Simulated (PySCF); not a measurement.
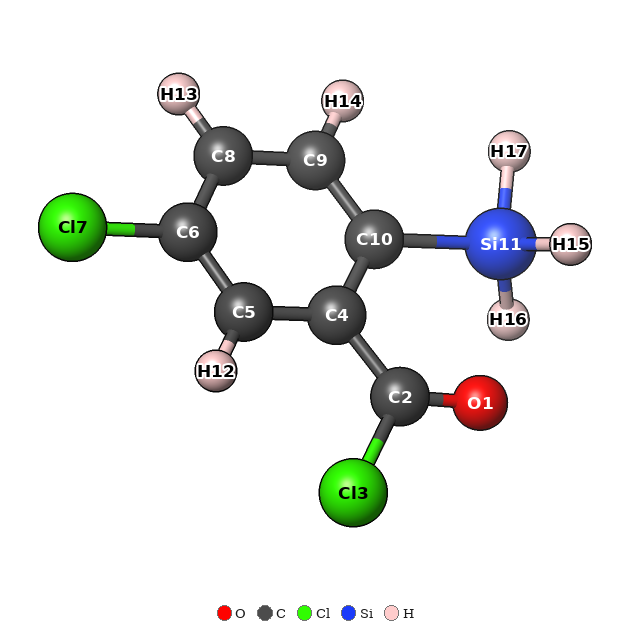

Computed geometry: GFN2-xTB optimisation. No frequency run is at hand to confirm it as a minimum. Electric field gradients from the ground-state density, PBE0/pcSseg-1 (PySCF 2.14.0), non-relativistic apart from any core potentials.

Give the largest field-gradient component, the quadrupole coupling constant and the asymmetry for 17O at O1 (Q = −25.6 mb), 35Cl at Cl3 (Q = −81.7 mb), 35Cl at Cl7 (Q = −81.7 mb), 2H at H12 (Q = 2.86 mb), 2H at H13 (Q = 2.86 mb), 2H at H14 (Q = 2.86 mb), 2H at H15 (Q = 2.86 mb).

```tsv
atom	V_zz (a.u.)	e²qQ/h (MHz)	η
O1	−1.503	9.04	0.30
Cl3	3.383	−64.9	0.28
Cl7	3.972	−76.2	0.09
H12	0.318	0.214	0.07
H13	0.323	0.217	0.06
H14	0.322	0.217	0.06
H15	0.168	0.113	0.03
```

The geometry is semi-empirical. Around Si such bond lengths and angles can be off by a tenth of an ångström or more and by several degrees, and values that hang on the shape move with them.

The PBE0/pcSseg-1 NMR shielding run behind this (17 atoms in its input) took 1.8 min of wall time on one thread (processor not recorded).
